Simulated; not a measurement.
**GeSb: 5 runs along one coordinate**

System: GeSb (slab, 4 atoms in the cell).
Method: DFT PBE+D3(BJ), scalar-relativistic, plane waves, PAW, PAW set soft_1, no spin polarisation.

The 5 runs differ only in the geometry, by a shift of atoms along one path in a fixed cell. The shift s is measured from run 3: Sb4 moves along the Cartesian direction (1.00, 0.00, 0.00), and Sb3 with it in fixed proportion.

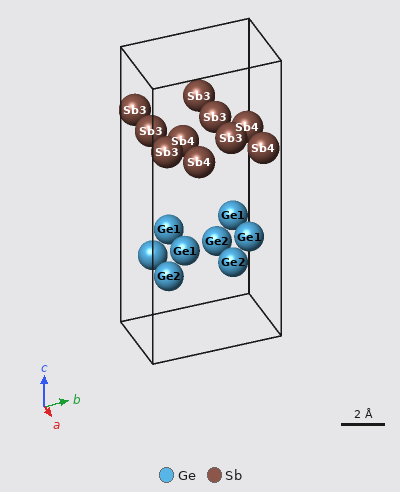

Figure 1. The structure of run 3 (spheres-only view of the 2 × 2 repeat of the cell, with the vacuum cut short, seen slightly off an axis; atoms are numbered from 1 in the order of the input).

### Input of run 3
```yaml
crystal:
  lattice:
    - [4.0457706693, 0.0, 0.0]
    - [-2.0228853346, 3.5037401775, 0.0]
    - [0.0, 0.0, 19.8341998421]
  atoms:
    - { symbol: Ge, position: [0.3333333333, 0.6666666667, 0.2613798927] }
    - { symbol: Ge, position: [0.6666666667, 0.3333333333, 0.226880844] }
    - { symbol: Sb, position: [0.0, 1.2222222222, 0.5563219051] }
    - { symbol: Sb, position: [0.3333333333, 0.8888888889, 0.4731353471] }
basis:
  ecutwfc: 420
kpoints:
  mp_grid: { grid: [9, 9, 1] }
hamiltonian:
  xc: pbe
  pseudopotentials: { kind: paw, paw: { folder: soft_1 } }
  dispersion: d3bj
scf:
  occupations: { method: gaussian, width: 0.1 }
output:
  forces: true
  eigenvalues: true
efield:
  axis: 3
  dipole_correction: true
  ramp_width: 0.04
```

Command:
```bash
dft run input.yaml --threads 1 --pin off --max-ram 3072MiB --backend cpu --events-out ev --progress --plain --runs-dir out
```

Run 2 differs from it as follows:
```diff
-    - { symbol: Sb, position: [0.0, 1.2222222222, 0.5563219051] }
-    - { symbol: Sb, position: [0.3333333333, 0.8888888889, 0.4731353471] }
+    - { symbol: Sb, position: [0.8888888889, 1.2222222222, 0.5563219051] }
+    - { symbol: Sb, position: [1.2222222222, 0.8888888889, 0.4731353471] }
```

### Results, with one run withheld

| run | shift s of Sb4 (Å) | free energy per atom, from the lowest run given (meV) | gap on the mesh (eV) | force along the path (eV/Å) |
| --- | --- | --- | --- | --- |
| 1 | −1.3486 | 0.00 | 0.05 | −0.001 |
| 2 | −0.4495 | ? | ? | ? |
| 3 | 0.0000 | 1.06 | 0.03 | −0.002 |
| 4 | 0.4495 | 1.20 | 0.03 | 0.000 |
| 5 | 1.7981 | 0.28 | 0.05 | 0.003 |

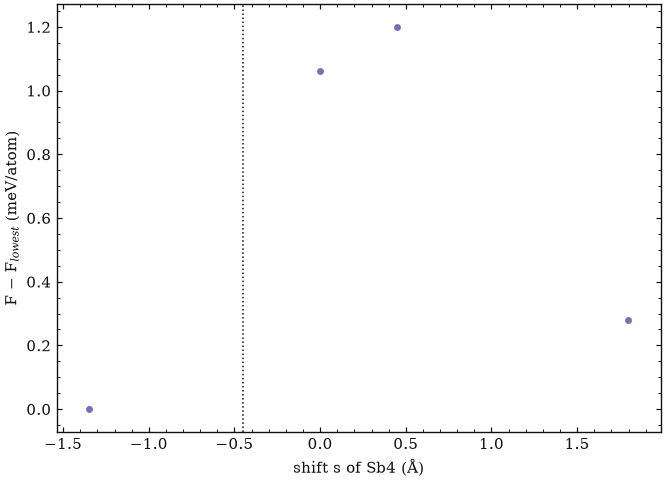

Figure 2. Free energy per atom of the runs given; the dotted line marks run 2.

Fit the runs given and predict run 2.

A quadratic polynomial in the coordinate, fitted to the 4 runs given, misses them by at most 0.05 meV per atom. With x = s − 0.2248, it reads F = 1.1506 + 0.09339 x − 0.40826 x² (meV per atom). At run 2 it gives 0.90 meV per atom, and the run itself gives 0.70. The slope of the fit gives a force −dF/ds of −0.003 eV/Å along the path (summed over the atoms that move), and the printed forces give −0.004 eV/Å. The fit has no minimum inside this range.

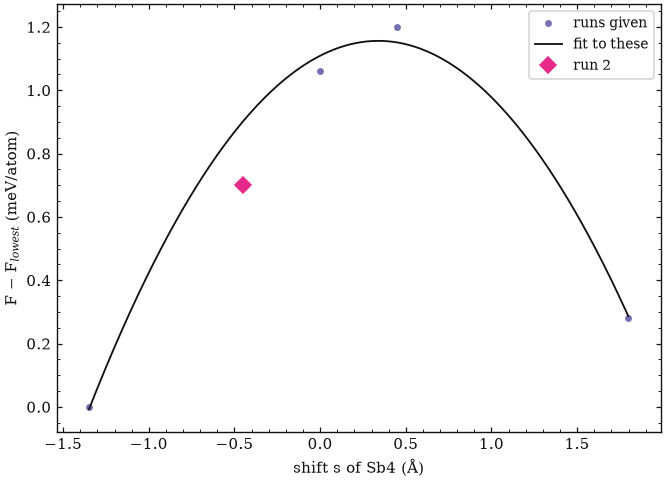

Figure 3. The fit and the withheld run.

### Output, shortened to warnings, some set-up lines, iterations and results (run 2)
```
Basis set: ecut = 420 eV, 5539 PW (Γ), exchange–correlation on 60×60×270 points (8 copies of the dense FFT grid, shifted against one another)
Symmetry: 1 space group operations
k-points: 41 of 81 (time reversal used)
[...]
SCF iter   1: F=—  HF=-21559.127098 eV  |F-HF|=—  |Δ(HF+E_count)|=         —  Δρ=1.55e-2  dr2=8.14e-1  ethr=1.40e-3  p=0.000 e·Å  D=1.01e-6 V/Å  ΔV_dip=-0.00 eV  …
SCF iter   2: F=—  HF=-21558.996218 eV  |F-HF|=—  |Δ(HF+E_count)|=   1.31e-1  Δρ=3.41e-3  dr2=8.90e-2  ethr=1.40e-3  p=0.020 e·Å  D=1.29e-2 V/Å  ΔV_dip=-0.26 eV  …
SCF iter   3: F=—  HF=-21559.049641 eV  |F-HF|=—  |Δ(HF+E_count)|=   5.34e-2  Δρ=4.32e-3  dr2=6.00e-1  ethr=1.53e-4  p=-0.048 e·Å  D=-3.08e-2 V/Å  ΔV_dip=0.61 eV  …
SCF iter   4: F=—  HF=-21558.975536 eV  |F-HF|=—  |Δ(HF+E_count)|=   7.41e-2  Δρ=1.17e-3  dr2=1.54e-2  ethr=1.53e-4  p=0.012 e·Å  D=7.69e-3 V/Å  ΔV_dip=-0.15 eV  …
SCF iter   5: F=—  HF=-21558.973641 eV  |F-HF|=—  |Δ(HF+E_count)|=   1.89e-3  Δρ=2.57e-4  dr2=4.71e-4  ethr=2.65e-5  p=0.003 e·Å  D=2.02e-3 V/Å  ΔV_dip=-0.04 eV  …
SCF iter   6: F=—  HF=-21558.973594 eV  |F-HF|=—  |Δ(HF+E_count)|=   4.74e-5  Δρ=6.22e-5  dr2=8.25e-6  ethr=8.12e-7  p=0.002 e·Å  D=1.01e-3 V/Å  ΔV_dip=-0.02 eV  …
SCF iter   7: F=—  HF=-21558.973621 eV  |F-HF|=—  |Δ(HF+E_count)|=   2.72e-5  Δρ=1.53e-5  dr2=1.29e-6  ethr=1.42e-8  p=0.002 e·Å  D=1.21e-3 V/Å  ΔV_dip=-0.02 eV  …
SCF iter   8: F=-21558.973622 eV  HF=-21558.973622 eV  |F-HF|=1.54e-8  |Δ(HF+E_count)|=   5.02e-7  Δρ=3.53e-6  dr2=4.77e-8  ethr=1.72e-10  p=0.002 e·Å  D=1.27e-3 V/Å  …
SCF 1 converged in 8 iterations: F = -21558.973622 eV  dr2 = 4.77e-8
SCF converged after 8 iterations
Free energy (F): -21558.973622 eV
Harris-Foulkes:  -21558.973622 eV  (|F-HF|=1.54e-8)
Internal energy: -21558.970869 eV  (E = F + TS)
E sigma→0 (E₀):  -21558.972245 eV
Entropy (-TS):   -0.002752 eV (-0.688 meV/atom)
Fermi energy:    0.645301 eV
Dipole field:    D = 0.001407 V/Å  (p = 0.002186 e·Å, saw-weighted, corrected)
Work function:   Φ+ = 4.4816 eV   Φ− = 4.5095 eV
Levels:          The Fermi level and band energies are counted from a zero that moves with the ramp; work functions are not
--- Per-component energies (eV) ---
  E_band       = -1111.779706
  E_kinetic    = 507.345178
  E_local      = -28125.055125  (includes V_loc(G=0)·N_el)
  E_nonlocal   = 1211.417358
  E_hartree    = 13446.213168
  E_xc         = -338.703577
  E_vxc        = -308.189924  (∫ρ·V_xc dr)
  E_paw        = -13109.752154  (= ΣΔE_a)
  E_vpaw       = -1289.720263  (= ΣTr[D̂ρ^β])
  E_aug_tail   = 0.000301  (compensation charges beyond the density's cutoff)
  E_efield     = 0.000002  (sawtooth field / dipole correction)
  E_vefield    = 0.012153  (∫n·V_field dr)
  E_ewald      = 4850.509148
  E_disp       = -0.945168  (pairwise vdW)
  E_smearing   = -0.002752  (= −TS)
  E_closure    = 0.000000  (closes the sum)
  Σ components = -21558.973622   (vs F -21558.973622, Δ=0.00e0)
--- Forces (eV/Å), atoms counted from 1 ---
  atom   1  Ge     0.01102026    -0.00814495     0.09956584
  atom   2  Ge    -0.00727656     0.00856364     0.04040469
  atom   3  Sb    -0.00671651     0.00152481     0.06003717
  atom   4  Sb     0.00297346    -0.00194357    -0.20008151
  max |Σ_I F_I| component: 7.38e-5 eV/Å
```

Cost: 5 timed runs behind this (PBE+D3(BJ) single point; inputs of 4 atoms) needed 22 to 35 s of wall time each (median 34 s), on one thread of Arm Neoverse V1. The hosts were shared, so the times are rough. The program was a development build.
